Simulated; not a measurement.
# Ag(100) / 1 layer LiF / Ag(100): current against voltage

Wanted: I(V), the biased transmission and the potential profile of Ag(100) / 1 layer LiF / Ag(100).

Program: an electronic-structure code. Level of theory: plane-wave DFT, PBE+D3(BJ), PAW files; relaxation of a short slab with its lowest layers held; PAW set soft_1, in the first sound run; inputs show where later runs differ. Results are calculated unless marked as measured.

## (1) Starting point

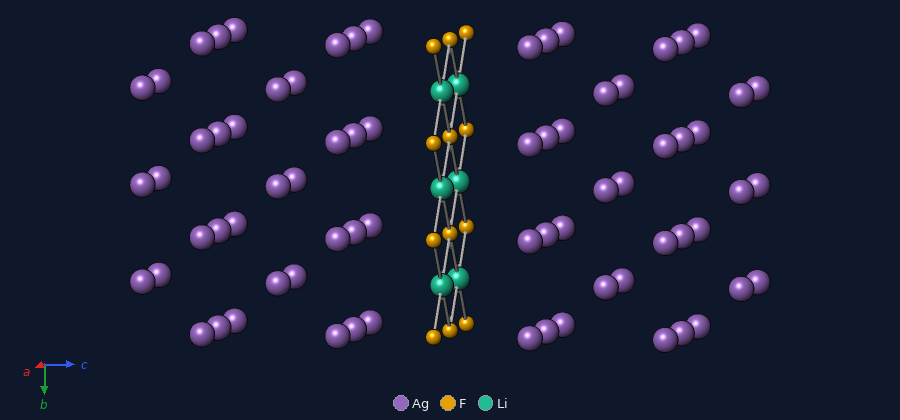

Start, viewed from the side, with the c axis across the page; silver purple, fluorine orange, lithium teal. 2×3×1 cells are drawn. Some periodic images of atoms are drawn too.

The cell holds 10 atoms: 8 Ag, 1 F and 1 Li. Its edges and angles: a = 2.889 Å, b = 2.889 Å, c = 33.059 Å, α = 90.0°, β = 90.0°, γ = 90.0°. It derives from LiF and Ag. Vacuum lies along c.

## (2) Relaxing the junction's middle

The distances at the junction aren't known in advance. A short slab of four layers a side finds them cheaply; its lowest layers are held. D3(BJ) dispersion is added in case the barrier binds weakly; it also acts between the metal's atoms, where it tends to overbind.

The input, input.yaml:

```yaml
crystal:
  lattice:
    - [2.8893797293, 0.0, 0.0]
    - [0.0, 2.8893797293, 0.0]
    - [0.0, 0.0, 33.0586]
  atoms:
    - { symbol: Ag, position: [0.5, 0.5, 0.1814958891] }
    - { symbol: Ag, position: [0.0, 0.0, 0.2432982643] }
    - { symbol: Ag, position: [0.5, 0.5, 0.3051006395] }
    - { symbol: Ag, position: [0.0, 0.0, 0.3669030146] }
    - { symbol: F, position: [0.0, 0.0, 0.4546260277] }
    - { symbol: Li, position: [0.5, 0.5, 0.4546260277] }
    - { symbol: Ag, position: [0.0, 0.0, 0.5423490408] }
    - { symbol: Ag, position: [0.5, 0.5, 0.604151416] }
    - { symbol: Ag, position: [0.0, 0.0, 0.6659537911] }
    - { symbol: Ag, position: [0.5, 0.5, 0.7277561663] }
kpoints:
  mp_grid: { grid: [9, 9, 1] }
hamiltonian:
  xc: pbe
  dispersion: d3bj
  pseudopotentials: { kind: paw, paw: { folder: soft_1 } }
scf:
  occupations: { method: fermi_dirac, width: 0.1 }
relax:
  f_tol: 0.03
  max_steps: 80
  constraints: [{ sites: [0, 1] }]
output:
  write_potential: true
  write_density: true
  volumetric_format: npy
```

Run with:

```
dft run input.yaml --threads 4 --pin off --max-ram 15360MiB --backend cpu --events-out ev --progress --plain --runs-dir out
```

Numbers of over 12 decimals in the logs are rounded to 6 here.

The log of the run:

```text
Warning: crystal.symmetry: narrowed to the stabiliser of the relax constraints — unitary ops 16 → 8; lowered at sites 0, 1, 8, 9 (the operations that carried what is held of a site onto what its image site leaves free; the constrained walk keeps no symmetry that its constraints do not admit)
Engine: dft, x86_64-unknown-linux-gnu
Pseudopotentials: kind: paw
Pseudopotential: Ag, paw, valence charge 19, recommended cutoff 420 eV (normal), soft_1/Ag.paw
Pseudopotential: F, paw, valence charge 7, recommended cutoff 420 eV (normal), soft_1/F.paw
Pseudopotential: Li, paw, valence charge 3, recommended cutoff 420 eV (normal), soft_1/Li.paw
Functional definition: PBE
  parameter kappa = 0.804
  parameter beta = 0.066725
  exchange = pbe_x(kappa = kappa, mu = beta*pi^2/3)
  correlation = pbe_c(beta = beta)
Crystal: 10 atoms, lattice volume = 275.990 Å³
Basis set: ecut = 420 eV, 5339 PW (Γ), exchange–correlation on 40×40×450 points (8 copies of the dense FFT grid, shifted against one another)
Bands: 98, of which v1, the nominal top of the filled ones, is band 81 counted from 1 (80 counted from 0)
Symmetry: 8 space group operations
k-points: 15 of 81
Non-local potential: Ag, projectors of the file, l = 0: 3, l = 1: 2, l = 2: 2, l = 3: 1
Non-local potential: F, projectors of the file, l = 0: 2, l = 1: 2, l = 2: 1
Non-local potential: Li, projectors of the file, l = 0: 3, l = 1: 2, l = 2: 1
PAW form: soft (Blöchl's): semilocal exchange-correlation on the pseudo side does not see the compensation charge
PAW one-centre angular grid: Ag, 590 points (default); XC on 64 Gauss nodes
PAW one-centre angular grid: F, 110 points (default); XC on 64 Gauss nodes
PAW one-centre angular grid: Li, 110 points (default); XC on 96 Gauss nodes
Initial density: superposition of atomic densities (neutral atoms: chi_scale 0, normalization atom)
Initial wavefunctions: pseudopotential atomic-orbital guess
Functional: x = pbe(κ = 0.804, μ = 0.219515), c = pbe(β = 0.066725)
SCF iter   1: F=—  HF=-61746.530415 eV  |F-HF|=—  |Δ(HF+E_count)|=         —  Δρ=5.86e-2  dr2=1.65e1  ethr=3.10e-3  ⟨swp⟩=6.4  Hψ=5608  notcnv=0  defer=35
preconditioner: auto → LDOS  [metal: Δε(μ)=0.145 eV  Ē_g=9.223 eV  σ=0.100 eV  W_gap=0.35  n_scr=78 (ndim 8)  ℏωp=21.7 eV  f_vac=0.367  D(μ)=2.12/eV (n_scr^D=12)  β→1.0]
SCF iter   2: F=—  HF=-61747.124226 eV  |F-HF|=—  |Δ(HF+E_count)|=   5.94e-1  Δρ=7.65e-2  dr2=1.29e1  ethr=3.10e-3  ⟨swp⟩=3.1  Hψ=3492  notcnv=0  defer=119
SCF iter   3: F=—  HF=-61743.197297 eV  |F-HF|=—  |Δ(HF+E_count)|=    3.93e0  Δρ=8.27e-3  dr2=1.63e-1  ethr=3.10e-3  ⟨swp⟩=2.1  Hψ=2881  notcnv=0  defer=113
SCF iter   4: F=—  HF=-61743.161357 eV  |F-HF|=—  |Δ(HF+E_count)|=   3.59e-2  Δρ=1.70e-3  dr2=1.14e-2  ethr=1.01e-4  ⟨swp⟩=2.0  Hψ=2779  notcnv=0  defer=113
SCF iter   5: F=—  HF=-61743.162150 eV  |F-HF|=—  |Δ(HF+E_count)|=   7.93e-4  Δρ=1.23e-3  dr2=5.67e-3  ethr=7.01e-6  ⟨swp⟩=2.0  Hψ=2427  notcnv=0  defer=113
SCF iter   6: F=—  HF=-61743.161196 eV  |F-HF|=—  |Δ(HF+E_count)|=   9.53e-4  Δρ=2.59e-4  dr2=5.96e-4  ethr=3.50e-6  ⟨swp⟩=2.0  Hψ=2246  notcnv=0  defer=113
SCF iter   7: F=—  HF=-61743.161243 eV  |F-HF|=—  |Δ(HF+E_count)|=   4.68e-5  Δρ=1.11e-4  dr2=7.54e-5  ethr=3.68e-7  ⟨swp⟩=2.0  Hψ=2089  notcnv=0  defer=113
SCF iter   8: F=-61743.161244 eV  HF=-61743.161245 eV  |F-HF|=1.11e-6  |Δ(HF+E_count)|=   2.09e-6  Δρ=3.11e-5  dr2=4.70e-6  ethr=1.39e-8  ⟨swp⟩=11.2  Hψ=13000  notcnv=0
SCF 1 converged in 8 iterations: F = -61743.161244 eV  dr2 = 4.70e-6
  greatest PAW one-centre occupation: 1.001 electrons in one spin orbital (limit 2), on the Ag atom at site 7 (counted from 0), in its partial waves of l = 0
relax step   1: F+E_penalty+E_count = -61743.16124421 eV  Δ(F+E_penalty+E_count) = +0.000e0 eV  max|allowed force component| = 9.463e-2 eV/Å  Δτ_max = 0.0000 Å  (8 SCF iters, dr2 threshold 2.25e-5 eV, accepted)
Initial density: handed on by an earlier stage of this run
Initial wavefunctions: those handed on with the density
iter 1 solved again at ethr=9.41e-5 eV; its pass at ethr=3.10e-3 eV (dr2=1.52e-1 eV) is discarded
SCF iter   1: F=—  HF=-61743.226376 eV  |F-HF|=—  |Δ(HF+E_count)|=         —  Δρ=6.26e-3  dr2=1.56e-1  ethr=9.41e-5  ⟨swp⟩=1.7  Hψ=5506  notcnv=0  defer=100
preconditioner: auto → LDOS  [metal: Δε(μ)=0.124 eV  Ē_g=9.995 eV  σ=0.100 eV  W_gap=0.29  n_scr=78 (ndim 8)  ℏωp=21.9 eV  f_vac=0.377  D(μ)=2.11/eV (n_scr^D=12)  β→1.0]
SCF iter   2: F=—  HF=-61743.215456 eV  |F-HF|=—  |Δ(HF+E_count)|=   1.09e-2  Δρ=5.61e-3  dr2=1.46e-1  ethr=9.41e-5  ⟨swp⟩=2.1  Hψ=2592  notcnv=0  defer=100
SCF iter   3: F=—  HF=-61743.182889 eV  |F-HF|=—  |Δ(HF+E_count)|=   3.26e-2  Δρ=1.28e-3  dr2=7.09e-3  ethr=8.99e-5  ⟨swp⟩=2.0  Hψ=2493  notcnv=0  defer=109
SCF iter   4: F=—  HF=-61743.182128 eV  |F-HF|=—  |Δ(HF+E_count)|=   7.61e-4  Δρ=7.20e-4  dr2=1.69e-3  ethr=4.38e-6  ⟨swp⟩=2.3  Hψ=2549  notcnv=0  defer=109
SCF iter   5: F=—  HF=-61743.181846 eV  |F-HF|=—  |Δ(HF+E_count)|=   2.82e-4  Δρ=2.37e-4  dr2=2.86e-4  ethr=1.04e-6  ⟨swp⟩=2.0  Hψ=1996  notcnv=0  defer=109
SCF iter   6: F=—  HF=-61743.181797 eV  |F-HF|=—  |Δ(HF+E_count)|=   4.88e-5  Δρ=7.02e-5  dr2=2.49e-5  ethr=1.77e-7  ⟨swp⟩=2.0  Hψ=1952  notcnv=0  defer=109
SCF iter   7: F=—  HF=-61743.181580 eV  |F-HF|=—  |Δ(HF+E_count)|=   2.16e-4  Δρ=1.38e-5  dr2=1.16e-6  ethr=1.54e-8  ⟨swp⟩=2.1  Hψ=2366  notcnv=0  defer=109
SCF iter   8: F=-61743.181581 eV  HF=-61743.181581 eV  |F-HF|=1.50e-8  |Δ(HF+E_count)|=   1.77e-7  Δρ=4.25e-6  dr2=5.28e-8  ethr=6.17e-11  ⟨swp⟩=8.1  Hψ=10732  notcnv=0
SCF 2 converged in 8 iterations: F = -61743.181581 eV  dr2 = 5.28e-8
  greatest PAW one-centre occupation: 1.001 electrons in one spin orbital (limit 2), on the Ag atom at site 8 (counted from 0), in its partial waves of l = 0
relax step   2: F+E_penalty+E_count = -61743.18158069 eV  Δ(F+E_penalty+E_count) = -2.034e-2 eV  max|allowed force component| = 8.423e-2 eV/Å  Δτ_max = 0.1943 Å  (8 SCF iters, accepted)
SCF iter   1: F=—  HF=-61743.234229 eV  |F-HF|=—  |Δ(HF+E_count)|=         —  Δρ=5.69e-3  dr2=1.33e-1  ethr=7.77e-4  ⟨swp⟩=6.5  Hψ=3987  notcnv=0  defer=94
preconditioner: auto → LDOS  [metal: Δε(μ)=0.127 eV  Ē_g=10.026 eV  σ=0.100 eV  W_gap=0.30  n_scr=78 (ndim 8)  ℏωp=21.9 eV  f_vac=0.379  D(μ)=2.14/eV (n_scr^D=12)  β→1.0]
SCF iter   2: F=—  HF=-61743.225674 eV  |F-HF|=—  |Δ(HF+E_count)|=   8.56e-3  Δρ=5.31e-3  dr2=1.16e-1  ethr=8.20e-5  ⟨swp⟩=2.1  Hψ=2922  notcnv=0  defer=110
SCF iter   3: F=—  HF=-61743.195616 eV  |F-HF|=—  |Δ(HF+E_count)|=   3.01e-2  Δρ=1.34e-3  dr2=6.77e-3  ethr=7.15e-5  ⟨swp⟩=2.1  Hψ=2384  notcnv=0  defer=110
SCF iter   4: F=—  HF=-61743.194554 eV  |F-HF|=—  |Δ(HF+E_count)|=   1.06e-3  Δρ=5.39e-4  dr2=1.05e-3  ethr=4.18e-6  ⟨swp⟩=2.2  Hψ=2287  notcnv=0  defer=110
SCF iter   5: F=—  HF=-61743.194394 eV  |F-HF|=—  |Δ(HF+E_count)|=   1.60e-4  Δρ=1.29e-4  dr2=1.48e-4  ethr=6.47e-7  ⟨swp⟩=2.1  Hψ=2145  notcnv=0  defer=110
SCF iter   6: F=—  HF=-61743.194359 eV  |F-HF|=—  |Δ(HF+E_count)|=   3.51e-5  Δρ=3.88e-5  dr2=1.29e-5  ethr=9.14e-8  ⟨swp⟩=2.1  Hψ=1962  notcnv=0  defer=110
SCF iter   7: F=—  HF=-61743.194017 eV  |F-HF|=—  |Δ(HF+E_count)|=   3.42e-4  Δρ=1.16e-5  dr2=6.85e-7  ethr=7.97e-9  ⟨swp⟩=2.1  Hψ=2212  notcnv=0  defer=108
SCF iter   8: F=-61743.194017 eV  HF=-61743.194017 eV  |F-HF|=6.26e-10  |Δ(HF+E_count)|=   2.03e-7  Δρ=4.67e-6  dr2=6.25e-8  ethr=6.17e-11  ⟨swp⟩=9.9  Hψ=10161  notcnv=0
SCF 3 converged in 8 iterations: F = -61743.194017 eV  dr2 = 6.25e-8
relax step   3: F+E_penalty+E_count = -61743.19401742 eV  Δ(F+E_penalty+E_count) = -1.244e-2 eV  max|allowed force component| = 3.970e-2 eV/Å  Δτ_max = 0.1606 Å  (8 SCF iters, accepted)
SCF iter   1: F=—  HF=-61743.256531 eV  |F-HF|=—  |Δ(HF+E_count)|=         —  Δρ=6.67e-3  dr2=1.97e-1  ethr=1.09e-3  ⟨swp⟩=6.9  Hψ=4032  notcnv=0  defer=90
preconditioner: auto → LDOS  [metal: Δε(μ)=0.130 eV  Ē_g=10.066 eV  σ=0.100 eV  W_gap=0.31  n_scr=78 (ndim 8)  ℏωp=21.9 eV  f_vac=0.383  D(μ)=2.22/eV (n_scr^D=12)  β→1.0]
SCF iter   2: F=—  HF=-61743.243193 eV  |F-HF|=—  |Δ(HF+E_count)|=   1.33e-2  Δρ=6.28e-3  dr2=1.64e-1  ethr=1.21e-4  ⟨swp⟩=2.0  Hψ=2912  notcnv=0  defer=108
SCF iter   3: F=—  HF=-61743.200521 eV  |F-HF|=—  |Δ(HF+E_count)|=   4.27e-2  Δρ=1.60e-3  dr2=9.19e-3  ethr=1.01e-4  ⟨swp⟩=2.0  Hψ=2408  notcnv=0  defer=108
SCF iter   4: F=—  HF=-61743.198926 eV  |F-HF|=—  |Δ(HF+E_count)|=   1.60e-3  Δρ=5.83e-4  dr2=1.27e-3  ethr=5.67e-6  ⟨swp⟩=2.3  Hψ=2273  notcnv=0  defer=108
SCF iter   5: F=—  HF=-61743.198772 eV  |F-HF|=—  |Δ(HF+E_count)|=   1.54e-4  Δρ=1.33e-4  dr2=1.86e-4  ethr=7.86e-7  ⟨swp⟩=2.0  Hψ=2132  notcnv=0  defer=108
SCF iter   6: F=—  HF=-61743.198749 eV  |F-HF|=—  |Δ(HF+E_count)|=   2.30e-5  Δρ=3.84e-5  dr2=1.61e-5  ethr=1.15e-7  ⟨swp⟩=2.0  Hψ=2006  notcnv=0  defer=108
SCF iter   7: F=—  HF=-61743.198450 eV  |F-HF|=—  |Δ(HF+E_count)|=   2.99e-4  Δρ=1.46e-5  dr2=1.06e-6  ethr=9.92e-9  ⟨swp⟩=2.1  Hψ=2214  notcnv=0  defer=108
SCF iter   8: F=-61743.198450 eV  HF=-61743.198450 eV  |F-HF|=1.27e-9  |Δ(HF+E_count)|=   3.32e-7  Δρ=5.57e-6  dr2=9.03e-8  ethr=6.17e-11  ⟨swp⟩=8.0  Hψ=10550  notcnv=0
SCF 4 converged in 8 iterations: F = -61743.198450 eV  dr2 = 9.03e-8
relax step   4: F+E_penalty+E_count = -61743.19844986 eV  Δ(F+E_penalty+E_count) = -4.432e-3 eV  max|allowed force component| = 2.336e-2 eV/Å  Δτ_max = 0.1722 Å  (8 SCF iters, accepted)
NSCF: frozen V_eff on 15 k-points
the band table was solved once a step of the walk had ended and its energy, with any forces and stress, was formed, with the checks that follow a solve (7703 applications of the Hamiltonian). They found nothing against the state; the energy, forces and stress were not computed again (output.eigenvalues in the input reference)
WARN: The output density's exchange-correlation potential varies sharply where the density is thin. Do not read a vacuum level from v_tot or v_xc, or from such a field of the output density. On a cell that repeats whose density bears no net charge and no dipole along the vacuum's axis use v_es (v_loc + v_h of the components); under efield.dipole_correction with no amplitude use v_es + v_field, which holds any externa [...]
SCF converged after 8 iterations
Free energy (F): -61743.198450 eV
Harris-Foulkes:  -61743.198450 eV  (|F-HF|=1.27e-9)
Internal energy: -61743.126446 eV  (E = F + TS)
E sigma→0 (E₀):  -61743.162448 eV
Entropy (-TS):   -0.072004 eV (-7.200 meV/atom)
Fermi energy:    7.056950 eV
--- Per-component energies (eV) ---
  E_band       = -3528.311601
  E_kinetic    = 3956.880253
  E_local      = -243325.839324  (includes V_loc(G=0)·N_el)
  E_nonlocal   = 322.644797
  E_hartree    = 120666.641411
  E_xc         = -1356.567827
  E_vxc        = -1718.102949  (∫ρ·V_xc dr)
  E_paw        = -31875.352865  (= ΣΔE_a)
  E_vpaw       = -4097.132023  (= ΣTr[D̂ρ^β])
  E_aug_tail   = 0.003981  (compensation charges beyond the density's cutoff)
  E_ewald      = 89872.558316
  E_disp       = -4.095187  (pairwise vdW)
  E_smearing   = -0.072004  (= −TS)
  E_closure    = -0.000000  (closes the sum)
  Σ components = -61743.198450   (vs F -61743.198450, Δ=0.00e0)
--- Forces (eV/Å), atoms counted from 1 ---
  atom   1  Ag     0.00000000     0.00000000     0.01192803
  atom   2  Ag    -0.00000000     0.00000000    -0.01536809
  atom   3  Ag    -0.00000000     0.00000000     0.01026599
  atom   4  Ag     0.00000000     0.00000000    -0.02335990
  atom   5  F     -0.00000000     0.00000000     0.00977491
  atom   6  Li    -0.00000000     0.00000000     0.00899889
  atom   7  Ag     0.00000000     0.00000000    -0.00489717
  atom   8  Ag     0.00000000     0.00000000    -0.00293460
  atom   9  Ag     0.00000000     0.00000000     0.00697244
  atom  10  Ag     0.00000000     0.00000000    -0.00140072
  max |Σ_I F_I| component: 2.02e-5 eV/Å
--- Band table (eV; the first three rows and the last of 15) ---
  k-point 0: bands = [... 77 lower, 4.1174, 4.1174, 4.1229, 4.1229, 4.3176, 4.7335, 6.7348, 7.2604, ... 13 higher]
  k-point 1: bands = [... 77 lower, 3.9782, 3.9796, 4.1483, 4.1515, 4.7858, 5.1541, 7.1075, 7.5899, ... 13 higher]
  k-point 2: bands = [... 77 lower, 3.9989, 4.0161, 4.1121, 4.1136, 5.5568, 5.8728, 8.0051, 8.3947, ... 13 higher]
  k-point 14: bands = [... 77 lower, 8.5501, 8.5691, 9.6886, 9.7138, 10.2756, 10.2982, 11.5394, 11.5883, ... 13 higher]
--- Relaxed structure (4 steps of the walk, 4 accepted, 0 SCFs on fresh bases) ---
  F+E_penalty+E_count = -61743.19844986 eV   max|allowed force component| = 2.336e-2 eV/Å
  atoms:
    - { symbol: Ag, position: [0.5, 0.5, 0.181496] }
    - { symbol: Ag, position: [0.0, 0.0, 0.24329826431] }
    - { symbol: Ag, position: [0.5, 0.5, 0.305506] }
    - { symbol: Ag, position: [0.0, 0.0, 0.366844] }
    - { symbol: F, position: [0, 0.0, 0.447331] }
    - { symbol: Li, position: [0.5, 0.5, 0.447268] }
    - { symbol: Ag, position: [0, 0.0, 0.528449] }
    - { symbol: Ag, position: [0.5, 0.5, 0.589708] }
    - { symbol: Ag, position: [0, 0.0, 0.651901] }
    - { symbol: Ag, position: [0.5, 0.5, 0.713604] }
```

Wall time 36 s (4 threads of Intel Xeon Platinum 8375C at 2.90GHz (Ice Lake), shared host); peak memory 1.1 GiB.

Relaxation path:

| step | energy less that of the first step (eV) | largest force component (eV/Å) |
| --- | --- | --- |
| 1 | 0.0000 | 0.0946 |
| 2 | -0.0203 | 0.0842 |
| 3 | -0.0328 | 0.0397 |
| 4 | -0.0372 | 0.0234 |

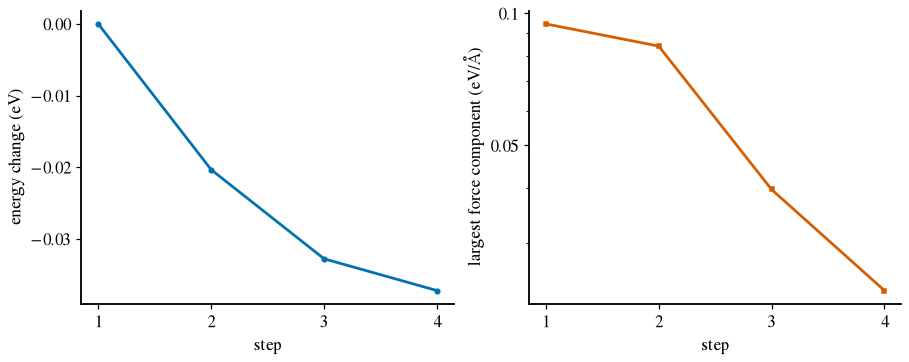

Energy and largest force along the relaxation.

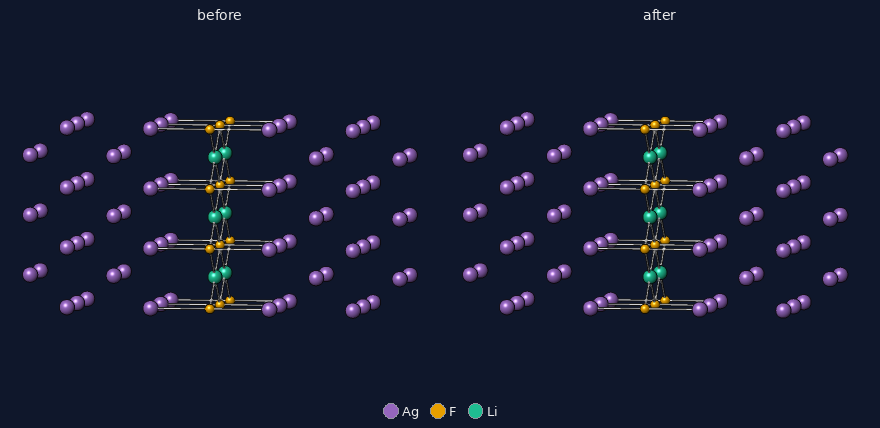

Before and after, at one scale.

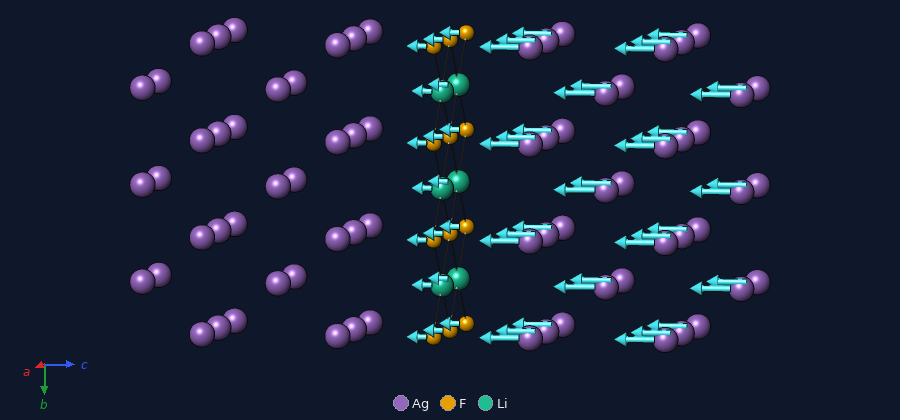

Displacements in the relaxation, exaggerated; the longest in the cell stands for 0.48 Å. 2×3×1 cells are drawn. Some periodic images of atoms are drawn too.

The atoms that moved most (Å):

| atom | dx | dy | dz | length |
| --- | --- | --- | --- | --- |
| Ag8 | 0.000 | 0.000 | -0.477 | 0.477 |
| Ag10 | 0.000 | 0.000 | -0.468 | 0.468 |
| Ag9 | 0.000 | 0.000 | -0.465 | 0.465 |
| Ag7 | 0.000 | 0.000 | -0.460 | 0.460 |
| Li6 | 0.000 | 0.000 | -0.243 | 0.243 |
| F5 | 0.000 | 0.000 | -0.241 | 0.241 |
| Ag3 | 0.000 | 0.000 | 0.013 | 0.013 |

Final coordinates:

```cif
data_structure
_symmetry_space_group_name_H-M 'P 1'
_symmetry_Int_Tables_number 1
_cell_length_a 2.8894
_cell_length_b 2.8894
_cell_length_c 33.0586
_cell_angle_alpha 90.000
_cell_angle_beta 90.000
_cell_angle_gamma 90.000
_cell_volume 275.99
loop_
_atom_site_label
_atom_site_type_symbol
_atom_site_fract_x
_atom_site_fract_y
_atom_site_fract_z
_atom_site_occupancy
Ag1 Ag 0.50000 0.50000 0.18150 1
Ag2 Ag 0.00000 0.00000 0.24330 1
Ag3 Ag 0.50000 0.50000 0.30551 1
Ag4 Ag 0.00000 0.00000 0.36684 1
F5 F 0.00000 0.00000 0.44733 1
Li6 Li 0.50000 0.50000 0.44727 1
Ag7 Ag 0.00000 0.00000 0.52845 1
Ag8 Ag 0.50000 0.50000 0.58971 1
Ag9 Ag 0.00000 0.00000 0.65190 1
Ag10 Ag 0.50000 0.50000 0.71360 1
```

Numbers from this step:

- free energy: -61743.1984 eV
- energy at zero smearing: -61743.1624 eV
- Fermi energy: 7.057 eV

The largest force component on a free atom ends at 0.023 eV/Å, under the tolerance of 0.03, after 4 steps.

(Continued in part 2 of 2.)

[Logs are printed without paths, hosts, clocks, repeated set-up lines and the standing remarks that a program may print on its own settings, such as how far it seeks lower states.]

[Hosts, paths, dates, database ids (printed as entryN), source tags and the programs' standing remarks are cut or masked in the printed files.]
